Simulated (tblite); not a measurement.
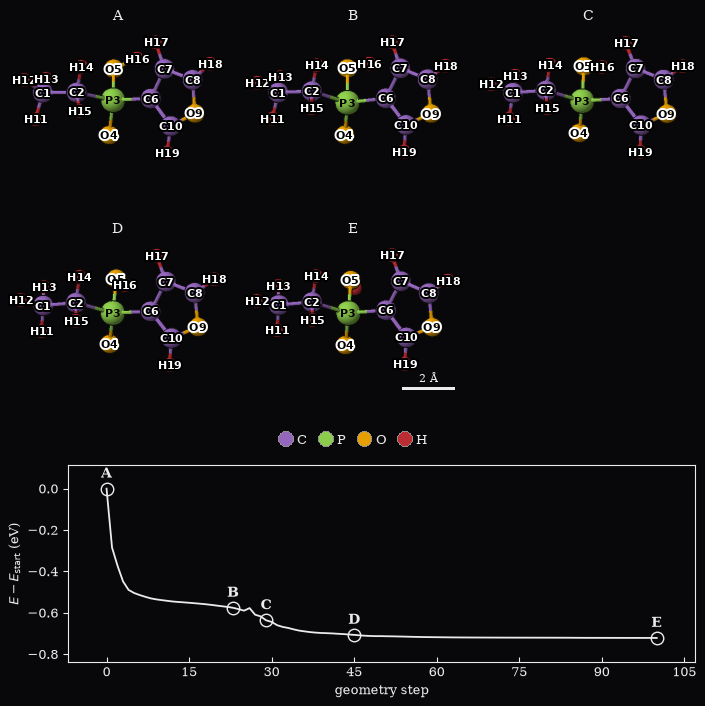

Frames of a relaxation of C₆H₉O₃P, marked on the history of the run. The picture is a ball-and-stick view, seen at a tilt.

All numbers below come from tblite 0.8.0, GFN2-xTB geometry optimisation, gas phase. 

> Describe the path.

The atom that moves furthest after the best rigid fit is H16 (1.08 Å). By element the largest moves are H 1.08 Å, O 0.28 Å, C 0.14 Å, P 0.07 Å. Near-neighbour distances that change, for instance: P3–O5 1.691 → 1.616 Å, C6–C7 1.383 → 1.421 Å, P3–O4 1.503 → 1.467 Å, O9–C10 1.302 → 1.336 Å. Bond angles that change, for instance: C2–P3–O4 108.9° → 116.6°, O9–C10–H19 126.2° → 118.6°, O9–C8–H18 124.8° → 117.3°. Among other motions, torsion angles change about P3–O5 by about 95°, C1–C2 by about 20°. Over 100 geometry steps the energy falls by 0.721 eV. The run took 1.3 s on 1 thread of Arm Neoverse N1, on a shared host. From step 0 to 23: O5 moves most (0.30 Å), energy −0.576 eV. From step 23 to 29: H16 moves most (0.27 Å), energy −0.060 eV. From step 29 to 45: H16 moves most (0.39 Å), energy −0.070 eV. From step 45 to 100: H16 moves most (0.26 Å), energy −0.015 eV.

```json
{"step": "0", "E − E(0), eV": "0.0000"}
{"step": "1", "E − E(0), eV": "-0.2849"}
{"step": "2", "E − E(0), eV": "-0.3729"}
{"step": "3", "E − E(0), eV": "-0.4485"}
{"step": "4", "E − E(0), eV": "-0.4892"}
{"step": "5", "E − E(0), eV": "-0.5042"}
{"step": "6", "E − E(0), eV": "-0.5140"}
{"step": "7", "E − E(0), eV": "-0.5223"}
{"step": "8", "E − E(0), eV": "-0.5300"}
{"step": "9", "E − E(0), eV": "-0.5349"}
{"step": "10", "E − E(0), eV": "-0.5386"}
{"step": "15", "E − E(0), eV": "-0.5514"}
{"step": "19", "E − E(0), eV": "-0.5616"}
{"step": "24", "E − E(0), eV": "-0.5823"}
{"step": "29", "E − E(0), eV": "-0.6362"}
{"step": "34", "E − E(0), eV": "-0.6800"}
{"step": "38", "E − E(0), eV": "-0.6957"}
{"step": "43", "E − E(0), eV": "-0.7027"}
{"step": "48", "E − E(0), eV": "-0.7121"}
{"step": "53", "E − E(0), eV": "-0.7144"}
{"step": "57", "E − E(0), eV": "-0.7168"}
{"step": "62", "E − E(0), eV": "-0.7186"}
{"step": "67", "E − E(0), eV": "-0.7194"}
{"step": "72", "E − E(0), eV": "-0.7199"}
{"step": "76", "E − E(0), eV": "-0.7201"}
{"step": "81", "E − E(0), eV": "-0.7203"}
{"step": "86", "E − E(0), eV": "-0.7208"}
{"step": "91", "E − E(0), eV": "-0.7211"}
{"step": "95", "E − E(0), eV": "-0.7212"}
{"step": "100", "E − E(0), eV": "-0.7214"}
```
